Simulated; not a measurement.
## Single-point calculation of Rh$_{3}$I

Rh$_{3}$I (Pm-3m, 4 atoms in the cell), computed with DFT, PBE, plane waves, PAW.

The structure was made by swapping elements on the sites of another compound; it need not be a known phase. The run did not end well. Figures and captions count atoms from 1; the log counts them from 0 in places.

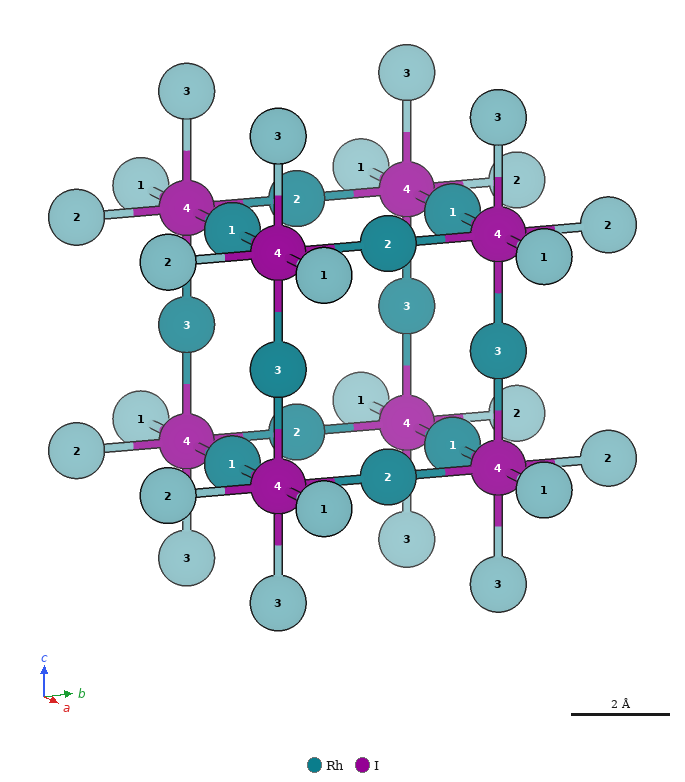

The input geometry (ball-and-stick view of the cell of the calculation, seen slightly off an axis; neighbours outside the cell are drawn fainter; atoms are numbered from 1 in the order of the input).

**Input**
```yaml
crystal:
  lattice:
    - [4.9051925379, 0.0, 0.0]
    - [0.0, 4.9051925379, 0.0]
    - [0.0, 0.0, 4.9051925379]
  atoms:
    - { symbol: Rh, position: [0.5, 0.0, 0.0] }
    - { symbol: Rh, position: [0.0, 0.5, 0.0] }
    - { symbol: Rh, position: [0.0, 0.0, 0.5] }
    - { symbol: I, position: [0.0, 0.0, 0.0] }
basis:
  ecutwfc: 420
kpoints:
  mp_grid: { grid: [10, 10, 10] }
hamiltonian:
  xc: pbe
scf:
  occupations: { method: gaussian, width: 0.1 }
  mixing: { algorithm: broyden, beta: 1.0, ndim: 1, preconditioner: none }
  max_iter: 60
output:
  forces: true
  eigenvalues: true
  stress: true
```

Command:
```bash
dft run input.yaml --threads 1 --pin off --max-ram 2560MiB --backend cpu --events-out ev --progress --plain --runs-dir out
```

**Output**
```
Engine: dft, aarch64-unknown-linux-gnu
Pseudopotentials: kind: paw
Pseudopotential: Rh, paw, valence charge 17, recommended cutoff 420 eV (normal), Rh.paw
Pseudopotential: I, paw, valence charge 17, recommended cutoff 420 eV (normal), I.paw
Functional definition: PBE
  parameter kappa = 0.804
  parameter beta = 0.06672455060314922
  exchange = pbe_x(kappa = kappa, mu = beta*pi^2/3)
  correlation = pbe_c(beta = beta)
Crystal: 4 atoms, lattice volume = 118.023 Å³
Basis set: ecut = 420 eV, 2325 PW (Γ), exchange–correlation on 72×72×72 points (8 copies of the dense FFT grid, shifted against one another)
Bands: 41, of which v1, the nominal top of the filled ones, is band 34 counted from 1 (33 counted from 0)
Symmetry: 48 space group operations
Space group: Pm-3m (ITA 221), of the structure as read, at distance tolerance 4.9e-5 Å
k-points: 56 of 1000
Non-local potential: Rh, projectors of the file, l = 0: 3, l = 1: 2, l = 2: 2, l = 3: 1
Non-local potential: I, projectors of the file, l = 0: 2, l = 1: 2, l = 2: 2, l = 3: 2
PAW form: soft (Blöchl's): semilocal exchange-correlation on the pseudo side does not see the compensation charge
PAW one-centre angular grid: Rh, 590 points (default); XC on 64 Gauss nodes
PAW one-centre angular grid: I, 590 points (default); XC on 64 Gauss nodes
Initial density: superposition of atomic densities (neutral atoms: chi_scale 0, normalization atom), corrected by the library's trained network
Initial wavefunctions: pseudopotential atomic-orbital guess
Functional: x = pbe(κ = 0.804, μ = 0.2195149727645171), c = pbe(β = 0.06672455060314922)
SCF iter   1: F=—  HF=-26714.729594 eV  |F-HF|=—  |Δ(HF+E_count)|=         —  Δρ=1.16e-2  dr2=5.98e-2  ethr=1.77e-3  ⟨swp⟩=6.9  Hψ=10240  notcnv=0
SCF iter   2: F=—  HF=-26714.782683 eV  |F-HF|=—  |Δ(HF+E_count)|=   5.31e-2  Δρ=1.28e-2  dr2=2.33e-1  ethr=8.79e-5  ⟨swp⟩=2.2  Hψ=4999  notcnv=0  defer=72  κ⁻¹=1.0e0(r=1)
SCF iter   3: F=—  HF=-26714.736174 eV  |F-HF|=—  |Δ(HF+E_count)|=   4.65e-2  Δρ=5.34e-3  dr2=2.45e-2  ethr=8.79e-5  ⟨swp⟩=2.6  Hψ=4581  notcnv=0  defer=72  κ⁻¹=1.0e0(r=1)
SCF iter   4: F=—  HF=-26714.733596 eV  |F-HF|=—  |Δ(HF+E_count)|=   2.58e-3  Δρ=4.27e-3  dr2=9.02e-3  ethr=3.60e-5  ⟨swp⟩=2.4  Hψ=4167  notcnv=0  defer=59  κ⁻¹=1.0e0(r=1)
SCF iter   5: F=—  HF=-26714.734449 eV  |F-HF|=—  |Δ(HF+E_count)|=   8.53e-4  Δρ=3.21e-3  dr2=1.39e-2  ethr=1.33e-5  ⟨swp⟩=2.1  Hψ=3712  notcnv=0  defer=59  κ⁻¹=1.0e0(r=1)
SCF iter   6: F=—  HF=-26714.738630 eV  |F-HF|=—  |Δ(HF+E_count)|=   4.18e-3  Δρ=5.63e-3  dr2=3.60e-2  ethr=1.33e-5  ⟨swp⟩=2.8  Hψ=4444  notcnv=0  defer=59  κ⁻¹=1.0e0(r=1)
SCF iter   7: F=—  HF=-26714.733680 eV  |F-HF|=—  |Δ(HF+E_count)|=   4.95e-3  Δρ=3.12e-3  dr2=8.63e-3  ethr=1.33e-5  ⟨swp⟩=2.3  Hψ=4102  notcnv=0  defer=59  κ⁻¹=1.0e0(r=1)
SCF iter   8: F=—  HF=-26714.736287 eV  |F-HF|=—  |Δ(HF+E_count)|=   2.61e-3  Δρ=3.82e-3  dr2=2.05e-2  ethr=1.27e-5  ⟨swp⟩=2.0  Hψ=4292  notcnv=0  defer=57  κ⁻¹=1.0e0(r=1)
SCF iter   9: F=—  HF=-26714.737190 eV  |F-HF|=—  |Δ(HF+E_count)|=   9.03e-4  Δρ=4.82e-3  dr2=2.83e-2  ethr=1.27e-5  ⟨swp⟩=2.8  Hψ=4410  notcnv=0  defer=57  κ⁻¹=1.0e0(r=1)
SCF iter  10: F=—  HF=-26714.736268 eV  |F-HF|=—  |Δ(HF+E_count)|=   9.21e-4  Δρ=4.02e-3  dr2=1.76e-2  ethr=1.27e-5  ⟨swp⟩=3.0  Hψ=4448  notcnv=0  defer=57  κ⁻¹=1.0e0(r=1)
SCF iter  11: F=—  HF=-26714.736679 eV  |F-HF|=—  |Δ(HF+E_count)|=   4.11e-4  Δρ=3.98e-3  dr2=2.30e-2  ethr=1.27e-5  ⟨swp⟩=2.0  Hψ=4585  notcnv=0  defer=59  κ⁻¹=1.0e0(r=1)
SCF iter  12: F=—  HF=-26714.746868 eV  |F-HF|=—  |Δ(HF+E_count)|=   1.02e-2  Δρ=7.59e-3  dr2=7.44e-2  ethr=1.27e-5  ⟨swp⟩=2.9  Hψ=4634  notcnv=0  defer=59  κ⁻¹=1.0e0(r=1)
SCF iter  13: F=—  HF=-26714.736566 eV  |F-HF|=—  |Δ(HF+E_count)|=   1.03e-2  Δρ=3.91e-3  dr2=1.78e-2  ethr=1.27e-5  ⟨swp⟩=3.0  Hψ=4760  notcnv=0  defer=59  κ⁻¹=1.0e0(r=1)
SCF iter  14: F=—  HF=-26714.741897 eV  |F-HF|=—  |Δ(HF+E_count)|=   5.33e-3  Δρ=5.47e-3  dr2=4.30e-2  ethr=1.27e-5  ⟨swp⟩=2.1  Hψ=4911  notcnv=0  defer=65  κ⁻¹=1.0e0(r=1)
SCF iter  15: F=—  HF=-26714.743981 eV  |F-HF|=—  |Δ(HF+E_count)|=   2.08e-3  Δρ=6.83e-3  dr2=5.97e-2  ethr=1.27e-5  ⟨swp⟩=2.8  Hψ=4605  notcnv=0  defer=65  κ⁻¹=1.0e0(r=1)
SCF iter  16: F=—  HF=-26714.742016 eV  |F-HF|=—  |Δ(HF+E_count)|=   1.96e-3  Δρ=5.63e-3  dr2=3.68e-2  ethr=1.27e-5  ⟨swp⟩=3.0  Hψ=4930  notcnv=0  defer=65  κ⁻¹=1.0e0(r=1)
SCF iter  17: F=—  HF=-26714.743024 eV  |F-HF|=—  |Δ(HF+E_count)|=   1.01e-3  Δρ=5.86e-3  dr2=4.98e-2  ethr=1.27e-5  ⟨swp⟩=2.1  Hψ=4919  notcnv=0  defer=66  κ⁻¹=1.0e0(r=1)
SCF iter  18: F=—  HF=-26714.764461 eV  |F-HF|=—  |Δ(HF+E_count)|=   2.14e-2  Δρ=1.10e-2  dr2=1.57e-1  ethr=1.27e-5  ⟨swp⟩=3.1  Hψ=5122  notcnv=0  defer=66  κ⁻¹=1.0e0(r=1)
SCF iter  19: F=—  HF=-26714.742609 eV  |F-HF|=—  |Δ(HF+E_count)|=   2.19e-2  Δρ=5.64e-3  dr2=3.77e-2  ethr=1.27e-5  ⟨swp⟩=2.9  Hψ=5863  notcnv=0  defer=69  κ⁻¹=1.0e0(r=1)
SCF iter  20: F=—  HF=-26714.754755 eV  |F-HF|=—  |Δ(HF+E_count)|=   1.21e-2  Δρ=8.13e-3  dr2=9.52e-2  ethr=1.27e-5  ⟨swp⟩=3.0  Hψ=4823  notcnv=0  defer=69  κ⁻¹=1.0e0(r=1)
SCF iter  21: F=—  HF=-26714.757931 eV  |F-HF|=—  |Δ(HF+E_count)|=   3.18e-3  Δρ=9.87e-3  dr2=1.25e-1  ethr=1.27e-5  ⟨swp⟩=3.2  Hψ=5147  notcnv=0  defer=69  κ⁻¹=1.0e0(r=1)
SCF iter  22: F=—  HF=-26714.754211 eV  |F-HF|=—  |Δ(HF+E_count)|=   3.72e-3  Δρ=8.11e-3  dr2=7.73e-2  ethr=1.27e-5  ⟨swp⟩=3.0  Hψ=6050  notcnv=0  defer=70  κ⁻¹=1.0e0(r=1)
SCF iter  23: F=—  HF=-26714.756920 eV  |F-HF|=—  |Δ(HF+E_count)|=   2.71e-3  Δρ=8.66e-3  dr2=1.09e-1  ethr=1.27e-5  ⟨swp⟩=3.0  Hψ=5146  notcnv=0  defer=70  κ⁻¹=1.0e0(r=1)
SCF iter  24: F=—  HF=-26714.801231 eV  |F-HF|=—  |Δ(HF+E_count)|=   4.43e-2  Δρ=1.60e-2  dr2=3.31e-1  ethr=1.27e-5  ⟨swp⟩=3.6  Hψ=5428  notcnv=0  defer=70  κ⁻¹=1.0e0(r=1)
SCF iter  25: F=—  HF=-26714.755280 eV  |F-HF|=—  |Δ(HF+E_count)|=   4.60e-2  Δρ=8.09e-3  dr2=7.88e-2  ethr=1.27e-5  ⟨swp⟩=3.0  Hψ=6103  notcnv=0  defer=70  κ⁻¹=1.0e0(r=1)
SCF iter  26: F=—  HF=-26714.782825 eV  |F-HF|=—  |Δ(HF+E_count)|=   2.75e-2  Δρ=1.20e-2  dr2=2.10e-1  ethr=1.27e-5  ⟨swp⟩=3.2  Hψ=5581  notcnv=0  defer=70  κ⁻¹=1.0e0(r=1)
SCF iter  27: F=—  HF=-26714.786170 eV  |F-HF|=—  |Δ(HF+E_count)|=   3.34e-3  Δρ=1.42e-2  dr2=2.55e-1  ethr=1.27e-5  ⟨swp⟩=3.5  Hψ=5519  notcnv=0  defer=70  κ⁻¹=1.0e0(r=1)
SCF iter  28: F=—  HF=-26714.779304 eV  |F-HF|=—  |Δ(HF+E_count)|=   6.87e-3  Δρ=1.16e-2  dr2=1.59e-1  ethr=1.27e-5  ⟨swp⟩=3.0  Hψ=6054  notcnv=0  defer=70  κ⁻¹=1.0e0(r=1)
SCF iter  29: F=—  HF=-26714.786061 eV  |F-HF|=—  |Δ(HF+E_count)|=   6.76e-3  Δρ=1.27e-2  dr2=2.34e-1  ethr=1.27e-5  ⟨swp⟩=3.2  Hψ=5775  notcnv=0  defer=70  κ⁻¹=1.0e0(r=1)
SCF iter  30: F=—  HF=-26714.875410 eV  |F-HF|=—  |Δ(HF+E_count)|=   8.93e-2  Δρ=2.30e-2  dr2=6.80e-1  ethr=1.27e-5  ⟨swp⟩=3.4  Hψ=6053  notcnv=0  defer=68  κ⁻¹=1.0e0(r=1)
SCF iter  31: F=—  HF=-26714.781007 eV  |F-HF|=—  |Δ(HF+E_count)|=   9.44e-2  Δρ=1.15e-2  dr2=1.61e-1  ethr=1.27e-5  ⟨swp⟩=3.4  Hψ=5938  notcnv=0  defer=68  κ⁻¹=1.0e0(r=1)
SCF iter  32: F=—  HF=-26714.842630 eV  |F-HF|=—  |Δ(HF+E_count)|=   6.16e-2  Δρ=1.77e-2  dr2=4.56e-1  ethr=1.47e-6  ⟨swp⟩=7.7  Hψ=16082  notcnv=0
Mixer restart at iter 32: flushing history
iteration 32: the SCF's residuals had fallen too slowly under its mixing. It goes on by minimising its free energy, and can end on another state than longer mixing would; under `scf.algorithm: density_mixing` no SCF does so, but by `scf.convergence.dm_fallback`
SCF iter  33: F=—  HF=-26714.763596 eV  |F-HF|=—  |Δ(HF+E_count)|=   7.90e-2  Δρ=1.08e-2  dr2=1.10e-1  ethr=1.47e-6  ⟨swp⟩=6.5  Hψ=17925  notcnv=0
SCF iter  34: F=—  HF=-26714.734507 eV  |F-HF|=—  |Δ(HF+E_count)|=   2.91e-2  Δρ=3.13e-3  dr2=1.24e-2  ethr=1.47e-6  ⟨swp⟩=7.4  Hψ=14185  notcnv=0
```

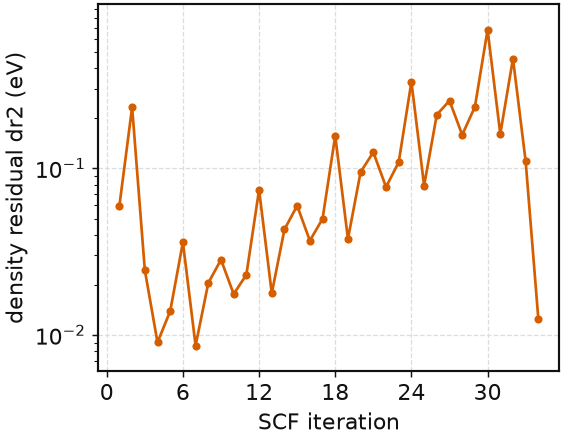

Convergence of the self-consistent field: density residual dr2 against the SCF iteration. The run ended after 34 iterations.

**What the run reported**

- outcome: stopped at the time limit
- space group (tolerance 0.01 Å): Pm-3m (221)
- hardware: 1 thread of Arm Neoverse V1, 24 GiB of memory available, shared host
- wall time: 96 s
- peak memory: 0.79 GiB

**Diagnosis**

A setting was made wrong on purpose: mixing far too strong (`scf.mixing`). Undamped mixing lets the charge slosh. The run was cut off by its time limit, so the output is incomplete.
